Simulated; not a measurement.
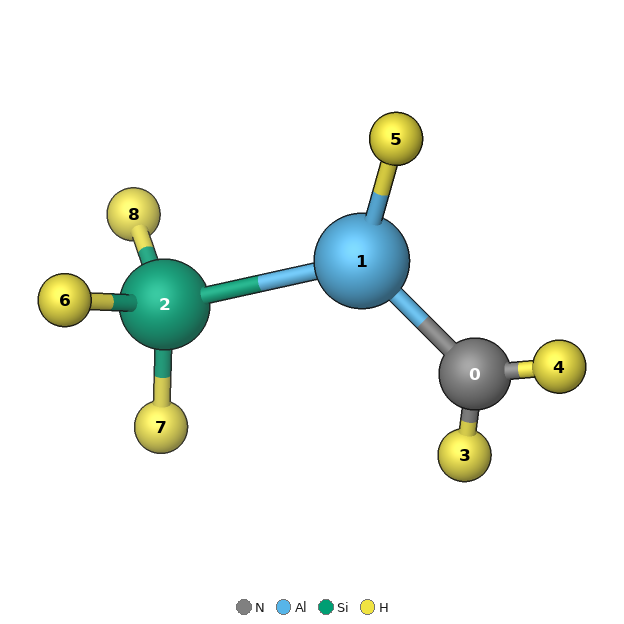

Starting geometry of the run. Atoms are numbered from 0, in the order of the input.

The calculation was set up as follows.

```yaml
crystal:
  periodic: [false, false, false]
  atoms:
    - {symbol: N, position_ang: [-1.190076, 0.963027, -1.243416]}
    - {symbol: Al, position_ang: [0.095016, 0.962166, -0.029359]}
    - {symbol: Si, position_ang: [0.801642, -1.201373, 0.879814]}
    - {symbol: H, position_ang: [-1.654480, 0.138956, -1.589827]}
    - {symbol: H, position_ang: [-1.563380, 1.786271, -1.688857]}
    - {symbol: H, position_ang: [0.701338, 2.368348, 0.386260]}
    - {symbol: H, position_ang: [2.247178, -1.462708, 0.617435]}
    - {symbol: H, position_ang: [0.034239, -2.337476, 0.291494]}
    - {symbol: H, position_ang: [0.617023, -1.263412, 2.359258]}
basis:
  gaussian: {orbitals: "6-31G*"}
hamiltonian: {xc: {name: PBE}}
correlation: {method: rpa}
md: {timestep: 0.5 fs, n_steps: 30, ensemble: nve, temperature: 1500, initial_velocities: maxwell_boltzmann, seed: 221}
```

Command:

```sh
dft run in.yaml --threads 2 --pin off --events-out ev --progress --plain --max-ram 4352MiB
```

Result:

```
Error: forces are implemented only for Hartree–Fock and Kohn–Sham states of molecules, for MP2, coupled cluster and FCI on these and for active spaces without a correction or with SC-NEVPT2: ask for no forces
```

The program refused the input.

Time and hardware: the run behind this (9 atoms in its input) lasted 0.05 s of wall time on 2 threads of AMD EPYC 7B13. The host was shared, so the time is rough. The program was a development build.
